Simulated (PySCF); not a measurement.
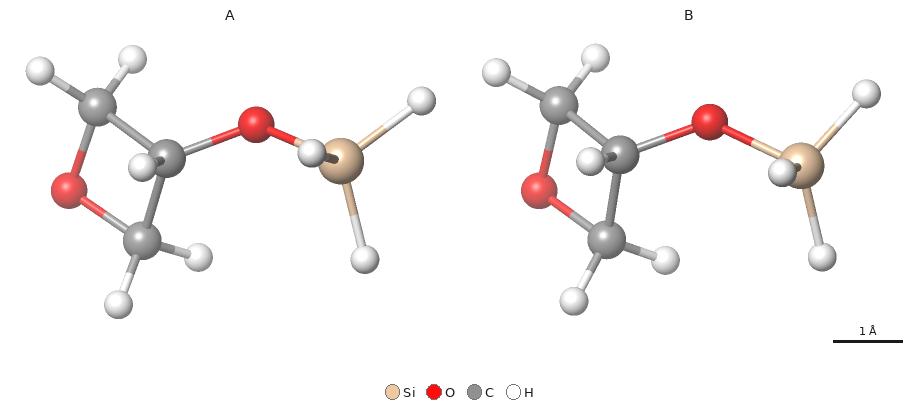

Two geometries of C₃H₈O₂Si, drawn at one scale. One is the start of a relaxation, the other its converged end. Style: ball-and-stick. Shown at a tilt.

Theory: PBE0-D3(BJ)/def2-SVP geometry optimisation, gas phase in PySCF. 

### Which geometry has the lower energy?

Structure A is the relaxed one. The start comes from GFN2-xTB. Its atoms were then displaced at random by about 0.01 Å. The energy falls by 0.197 eV in 9 geometry steps. The atom that moves furthest after the best rigid fit is an H atom (0.33 Å). Largest moves by element: H 0.33 Å, O 0.22 Å, C 0.14 Å, Si 0.08 Å. Some distances before and after: H–Si 1.446 → 1.496 Å, C–O 1.459 → 1.423 Å, C–H 1.079 → 1.106 Å, C–C 1.512 → 1.537 Å. Among the angles between lasting bonds that change: O–Si–H 98.2° → 106.5°, Si–O–C 130.4° → 124.0°, H–Si–H 116.3° → 110.0°.

Timing: the PBE0-D3(BJ)/def2-SVP geometry optimisation behind this (14 atoms in its input) took 1.8 min on one thread of Arm Neoverse N1, with a peak memory of 0.5 GiB. The host was shared with other jobs.
